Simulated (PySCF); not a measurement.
**C$_{2}$H$_{13}$NSi$_{3}$ (SMILES CN[SiH2][SiH2]C[SiH3]): density, localisation and related maps**

```xyz
19

C    -3.4345    0.8055    0.5325
N    -2.2511   -0.0175    0.5061
Si   -0.9623    0.2346   -0.6057
Si    0.6149   -1.3678   -0.1235
C     2.3428   -0.7792   -0.6608
Si    3.0856    0.6390    0.3548
H    -3.8900    0.7843    1.5247
H    -3.1504    1.8292    0.3004
H    -4.1858    0.4867   -0.1992
H    -2.4528   -0.9610    0.8001
H    -1.3940    0.1952   -2.0240
H    -0.5845    1.6403   -0.3899
H     0.3588   -2.6353   -0.8398
H     0.7083   -1.7706    1.2897
H     2.2988   -0.4780   -1.7087
H     3.0264   -1.6278   -0.6229
H     3.2408    0.2189    1.7492
H     2.2142    1.8144    0.2873
H     4.4051    0.9985   -0.1777
```

Geometry: GFN2-xTB.

Computed with wB97X-D/def2-SVPD, SCF density, gas phase in PySCF.

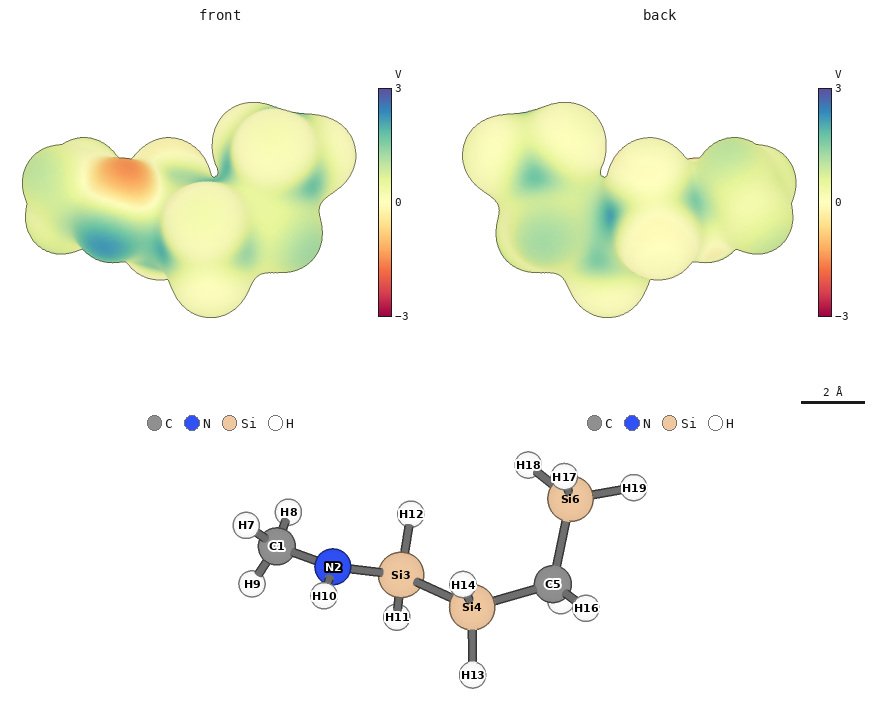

Figure 1. The molecular electrostatic potential painted on the density surface at 0.004 e/bohr³, seen from the front and from behind; red is negative and blue positive. The bare structure is drawn below in the same view.

Where is the surface potential most negative and most positive?

Answer. The most negative region (about −1.4 V) lies over N2, the most positive (about +2.1 V) over Si3 and H10. N2 is a likely acceptor of a hydrogen bond.

What dipole moment does the calculation give?

Answer. Its dipole moment is 1.00 D.

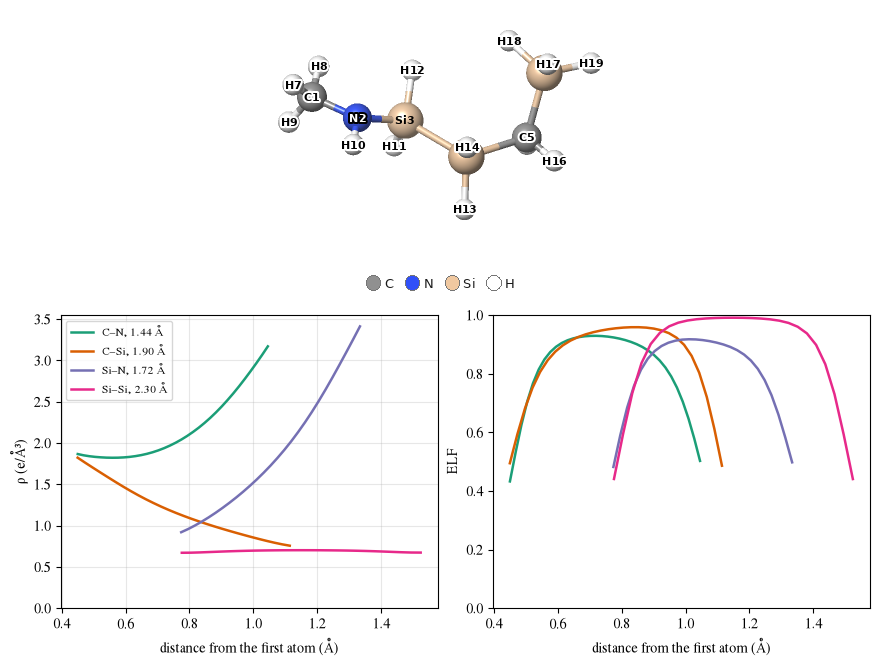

Figure 2. Electron density and ELF along straight lines between neighbouring atoms. The curves leave out the atomic cores. The structure is drawn too.

What can be read from the curves?

Answer. C–N (1.44 Å): ρ at the midpoint is about 1.9 e/Å³; the ELF peaks at about 0.95 between the atoms, as expected for a shared electron pair.
C–Si (1.90 Å): ρ at the midpoint is about 0.91 e/Å³; the ELF peaks at about 0.95 between the atoms (a covalent bond).
Si–N (1.72 Å): ρ at the midpoint is about 1.1 e/Å³; the ELF peaks at about 0.90 between the atoms (a shared but strongly polarised pair).
Si–Si (2.30 Å): ρ is about 0.7 e/Å³ halfway; the ELF peaks at about 1 between the atoms, as expected for a covalent bond.

Time and hardware: the TDDFT wB97X-D/def2-SVPD run behind this (19 atoms in its input) took 3.9 min (wall time) on one thread of Intel Xeon at 2.5 GHz, with a peak memory of 1.1 GiB. The host was shared with other jobs, which can slow a run.
